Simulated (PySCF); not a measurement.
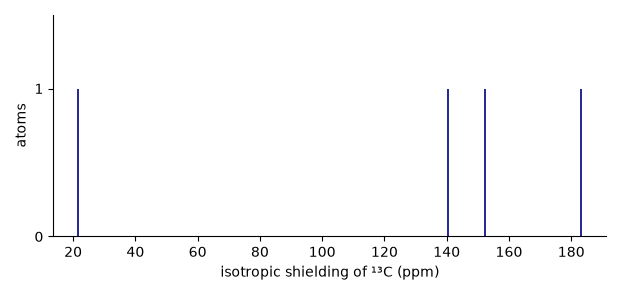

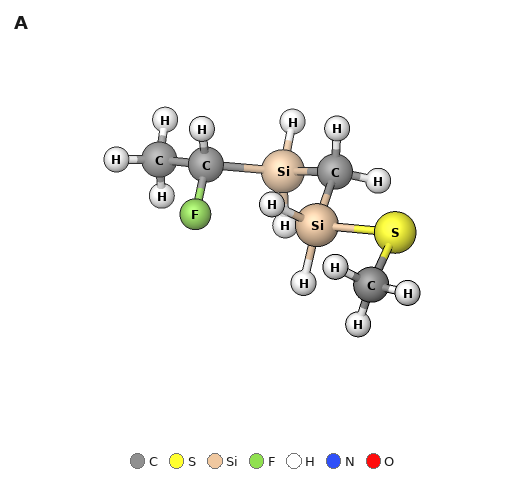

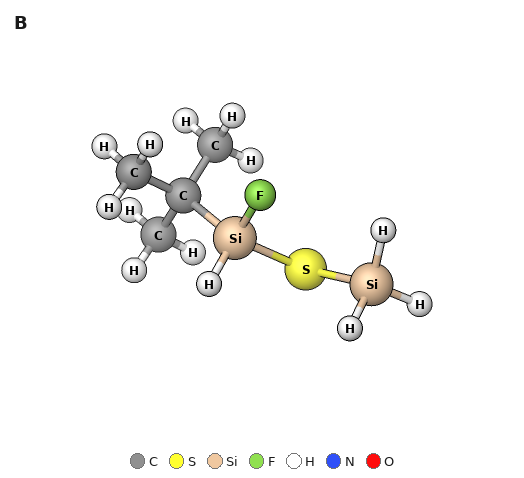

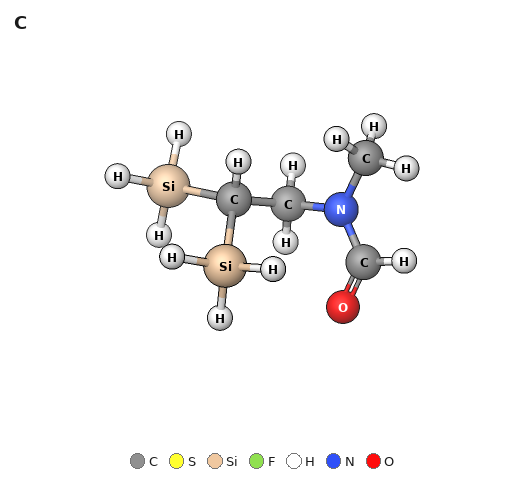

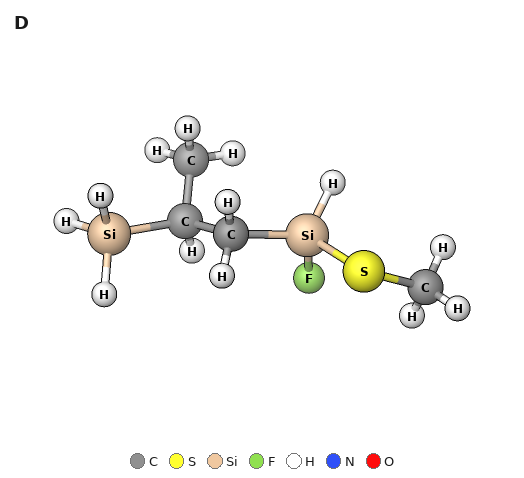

The sticks are computed shieldings of one of the molecules, for one fixed geometry (GFN2-xTB) with near-equal lines merged to their mean. Low shielding means a high chemical shift. Method: GIAO PBE0/pcSseg-1 NMR shielding, non-relativistic, gas phase (PySCF 2.14.0).

> Which molecule gives this pattern?

C, `CN(C=O)CC([SiH3])[SiH3]`. Its 4 C atoms give lines at 21.7, 140.4, 152.4, 183.2 ppm.

The geometry is semi-empirical. Around Si such bond lengths and angles can be off by a tenth of an ångström or more and by several degrees, and values that hang on the shape move with them.

Run times: 4 timed runs behind this (PBE0/pcSseg-1 NMR shielding; inputs of 21 atoms) needed 1.8 to 2.7 min of wall time each, on one thread of Intel Xeon at 2.5 GHz. The hosts were shared with other jobs, which can slow a run.
